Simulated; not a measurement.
System: atomic scandium (Sc), configuration [Ar] 3d1 4s2 (high spin). Level of theory: non-relativistic Kohn-Sham, exchange-only B88, spin-polarised, spherical densities, point nucleus. Computed with the in-house radial solver.

```
Z 21
configuration [Ar] 3d1 4s2
relativity non-relativistic
functional b88,
spin polarised
nucleus point
```

Wanted: the radial spin density.

The curve integrates to 1 unpaired electron, held by 3d (+1). Its largest value, 0.508 electrons/bohr, lies near r = 1.1 bohr. Regions of the opposite sign hold 0.015 electrons in all, from the polarisation of filled shells. At the nucleus the spin density is 0.0835 bohr⁻³.

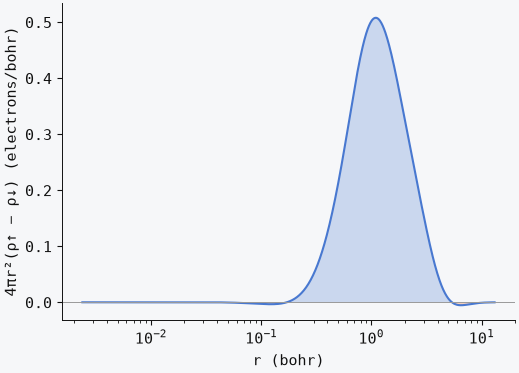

Cost: the run behind this needed 0.13 s of wall time on one thread (processor not recorded).
